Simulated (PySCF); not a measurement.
## Electronic structure of C4H7CuN2O in real space

```xyz
15

Cu   -0.0670   -0.2574   -1.1133
C    -0.0160   -0.3749    0.7544
N     1.0520   -0.2601    1.5789
C     0.7167   -0.3836    2.9094
C    -0.6269   -0.5856    2.9370
N    -1.0366   -0.5748    1.6216
H     1.9866   -0.1029    1.2254
H     1.4416   -0.3192    3.7155
H    -1.3060   -0.7325    3.7716
H    -1.9899   -0.6982    1.3069
O    -0.1266   -0.2344   -2.9046
C    -0.0361    0.8526   -3.7273
H    -0.8894    1.5716   -3.6446
H    -0.0180    0.5487   -4.7998
H     0.8829    1.4746   -3.5871
```

Geometry: PBE0-D3(BJ)/def2-SVP.

Method: CAM-B3LYP/def2-SVPD, SCF density, gas phase in PySCF.

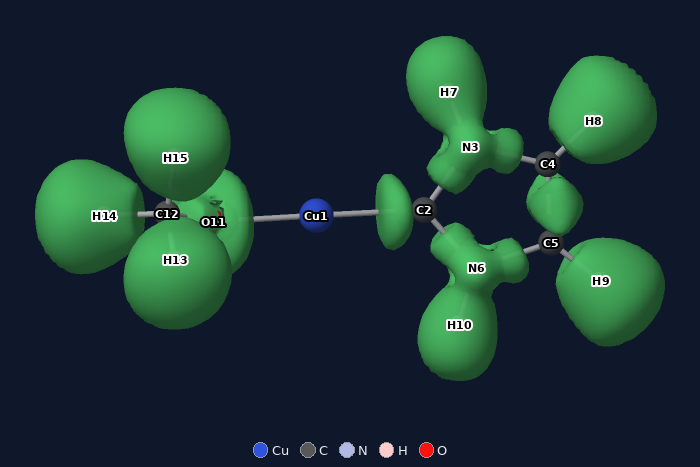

Figure 1. Isosurface of the electron localisation function at 0.75 (green), seen at a tilt. Only the valence region is drawn (cores and ρ < 0.01 e/Å³ removed).

### Describe the localisation domains.

The ELF exceeds this value in one region between bonded C–C atoms (shared pairs), seven regions around hydrogen nuclei, one lobe of the valence shell of C pointing towards Cu (polar bonds) and one region on O in which the atom's valence shell and bonds are merged. Along the contacts the grid gives the following. C–N (1.35 Å): the ELF peaks at about 0.90 between the atoms (a covalent bond). C–C (1.36 Å): the ELF peaks at about 0.95 between the atoms: localised, covalent bonding.

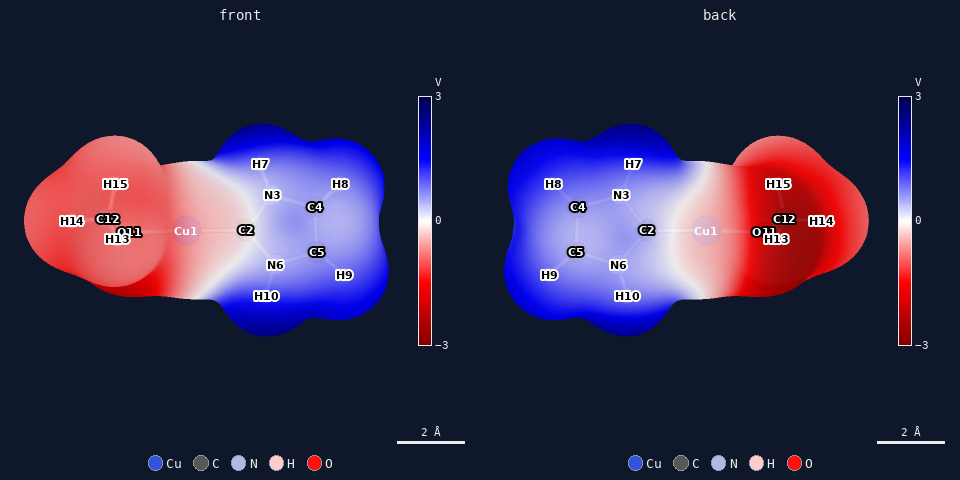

Figure 2. The electrostatic potential painted on the density surface at 0.001 e/bohr³, seen from the front and from behind; red is negative and blue positive.

### Where is the surface potential most negative and most positive?

The most negative region (about −2.7 V, or −62 kcal/mol for a unit charge) lies over O11, the most positive (about +2.4 V, or +55 kcal/mol for a unit charge) over H7 and H10. O11 is a likely acceptor of a hydrogen bond.

### What dipole moment does the calculation give?

Its dipole moment is 9.89 D.

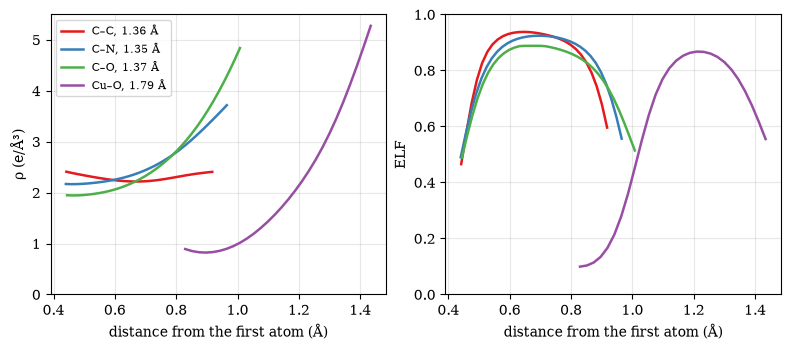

Figure 3. Total electron density and electron localisation function along straight lines between neighbouring atoms. The curves leave out the atomic cores.

### Compare the contacts.

C–C (1.36 Å): the density is about 2.2 e/Å³ at the midpoint; the ELF peaks at about 0.95 between the atoms; a covalent bond.
C–N (1.35 Å): ρ is about 2.4 e/Å³ halfway; the ELF peaks at about 0.90 between the atoms, as expected for a covalent bond.
C–O (1.37 Å): ρ is about 2.3 e/Å³ halfway, with its minimum of 1.9 e/Å³ about 0.5 Å from C; the ELF peaks at about 0.90 between the atoms (a polar covalent bond).
Cu–O (1.79 Å): ρ is about 0.82 e/Å³ halfway; the ELF peaks at about 0.85 in the valence shell of O, 0.6 Å from its nucleus, and is about 0.15 at the midpoint.

Run time: the TDDFT CAM-B3LYP/def2-SVPD run behind this (15 atoms in its input) took 9.1 min of wall time on one thread of Intel Xeon at 2.5 GHz, with a peak memory of 1.4 GiB. The host was shared with other jobs.
